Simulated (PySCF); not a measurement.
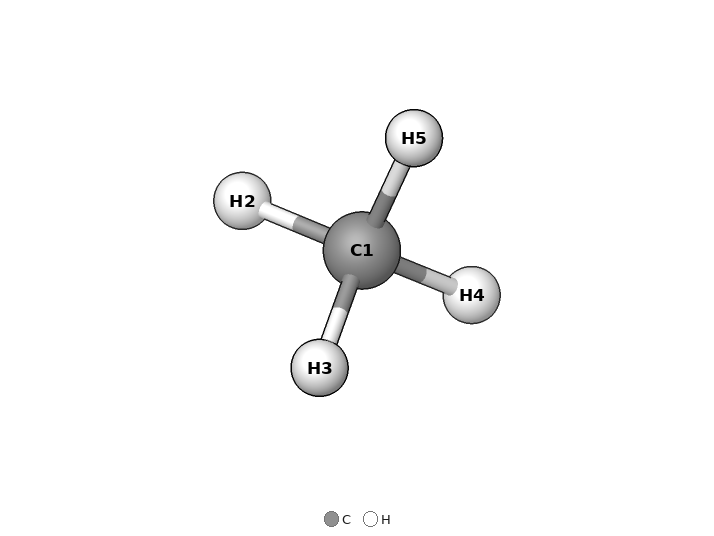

Computed geometry: PBE0-D4/def2-TZVP optimisation. No frequency run is at hand to confirm it as a minimum.

What are the angles H2–C1–H3?

```json
{"angle": "H2–C1–H3", "degrees": "109.5"}
```

Time and hardware: the PBE0-D4/def2-TZVP relaxation behind this (5 atoms in its input) took 3.6 s of wall time on 4 threads of AMD EPYC 7R43. The host was shared with other jobs.
